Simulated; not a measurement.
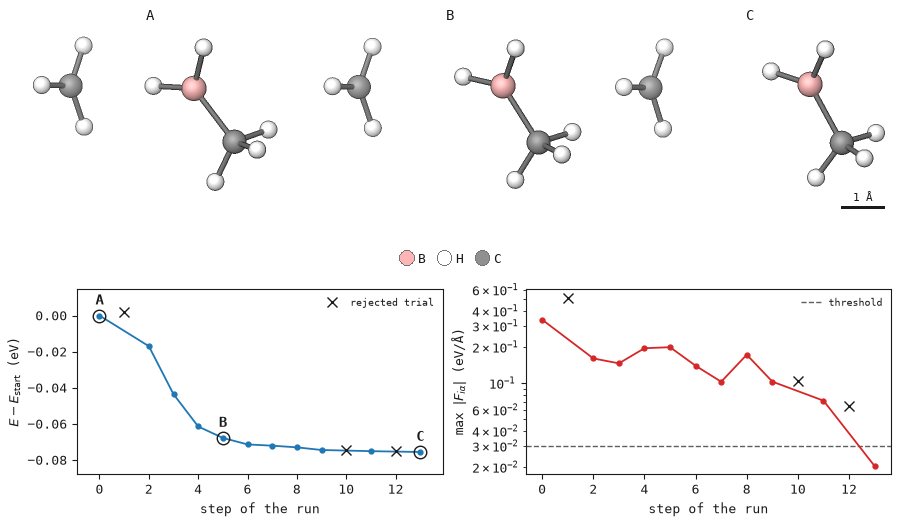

Frames of a relaxation of C2H8B (multiplicity 2), marked on the history of the run. Style: ball-and-stick. Shown at a tilt.

The run was meant to prepare an end point of a later path (reaction) calculation, from a guessed geometry; whether the relaxed structure still is that end point isn't judged here.

The calculation used an electronic-structure code, UKS B3LYP/def2-SVP. Settings: collinear spin; force threshold 0.03 eV/Å; at most 50 steps.

**Describe the path.**

Over 10 accepted moves (13 points after the start) the energy falls by 0.076 eV. The largest force component goes from 0.34 to 0.02 eV/Å. The line search rejected the trial steps at points 1, 10, 12 of the run, counted from 0. An H atom moves most after the best rigid fit: 0.63 Å. Largest moves by element: H 0.63 Å, C 0.58 Å, B 0.47 Å. Near-neighbour distances that change, for instance: B–H 1.200 → 1.209 Å. From step 0 to 5: an H atom moves most (0.37 Å), energy −0.068 eV. From step 5 to 13: an H atom moves most (0.27 Å), energy −0.008 eV.

Limits of the set-up: the start holds two separate molecules, 2.3 Å apart at their closest, whose relative position is a soft coordinate and is computed without a dispersion correction.

A run of the B3LYP/def2-SVP relaxation behind this (11 atoms in its input) took 57 s of wall time on 2 threads of Intel Xeon Platinum 8259CL (Skylake/Cascade Lake), with a peak memory of 0.2 GiB. Launch command: `dft run input.yaml --threads 2 --pin off --max-ram 3072MiB --backend cpu --events-out ev --progress --plain --runs-dir out`. The host was shared, and the program was a development build.
